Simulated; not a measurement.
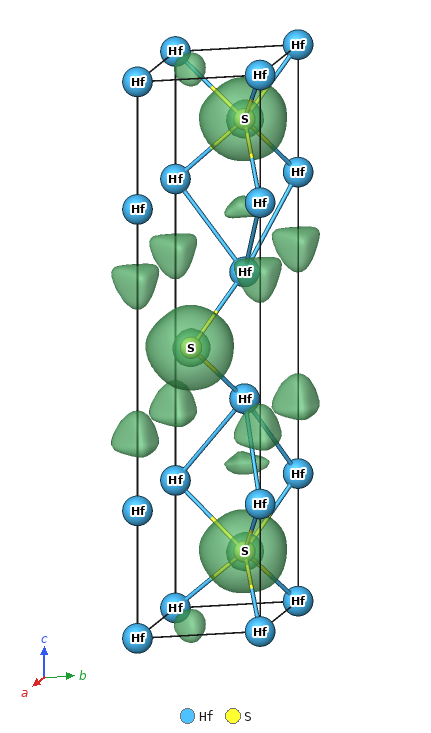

*Hf₅S₃. Isosurface of the ELF at 0.65 (green), seen slightly off an axis. Core shells and regions of very low density are left out. Sticks mark near contacts.*

Space group P-6m2; a generated structure, not necessarily the stable one; changed on purpose from its base cell (volume × 1.06, shape and atoms relaxed); computed pressure about −7 GPa in this cell.

All numbers below come from DFT PBE, scalar-relativistic, plane waves, PAW.

Question: What do the ELF domains correspond to?

Answer: The ELF exceeds this value in three regions wrapped around S (the valence shell of each) and five pockets between the atoms, centred on no nucleus (multi-centre or interstitial), counted in one cell of 8 atoms. Regions shared between cells count once.

Values along some short contacts:
Hf–S (2.65 Å): the ELF peaks at about 0.85 in the valence shell of S, 0.8 Å from its nucleus, and is about 0.30 at the midpoint; no localised pair shows between them. Hf–Hf (3.16 Å): the ELF is about 0.30 at the midpoint.

Timing: the PBE fixed-volume relaxation behind this (8 atoms in its input) took 6.9 min on one thread of Intel Xeon at 2.5 GHz (Skylake/Cascade Lake), with a peak memory of 0.69 GiB. The host was shared, so the time is rough. The program was a development build.
